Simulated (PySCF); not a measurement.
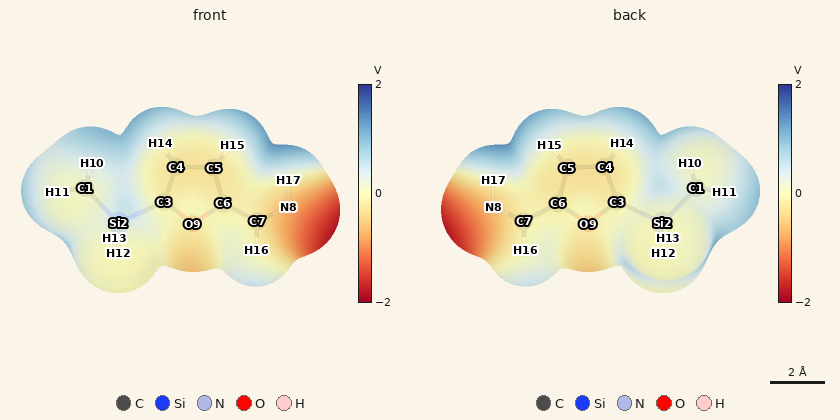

The picture shows: C₆H₈NOSi (SMILES [H]/N=C\c1ccc([SiH2][CH2])o1) (doublet). The molecular electrostatic potential painted on the density surface at 0.001 e/bohr³, seen from the front and from behind; red is negative and blue positive.

Geometry: GFN2-xTB.

The calculation used UKS B3LYP, pcH-1 on C H N O Si, non-relativistic, mean-field spin-orbit, GIAO (PySCF).

```tsv
atom	x (Å)	y (Å)	z (Å)
C	-3.4997	-0.0137	-0.0274
Si	-2.1024	-1.1178	0.4490
C	-0.5063	-0.2250	0.0147
C	-0.2054	0.8355	-0.8068
C	1.1838	1.0212	-0.7433
C	1.6612	0.0550	0.1189
C	2.9958	-0.2536	0.5760
N	4.0737	0.3363	0.2833
O	0.6270	-0.6928	0.5688
H	-3.3870	1.0391	-0.2176
H	-4.5106	-0.3755	-0.0892
H	-2.0686	-1.3995	1.8934
H	-2.1516	-2.3906	-0.2854
H	-0.9041	1.4055	-1.3847
H	1.7591	1.7636	-1.2600
H	3.0661	-1.1002	1.2540
H	3.9621	1.1246	-0.3537
```

> Where is the surface potential most negative and most positive?

The most negative region (about −1.8 V, or −42 kcal/mol for a unit charge) lies over N8, the most positive (about +1.3 V, or +30 kcal/mol for a unit charge) over H15 and H17. N8 is a likely acceptor of a hydrogen bond.

The PySCF run behind this (17 atoms in its input) took 4.4 min (wall time) on one thread of Intel Xeon at 2.5 GHz, with a peak memory of 1.1 GiB. The host was shared, so the time is rough.
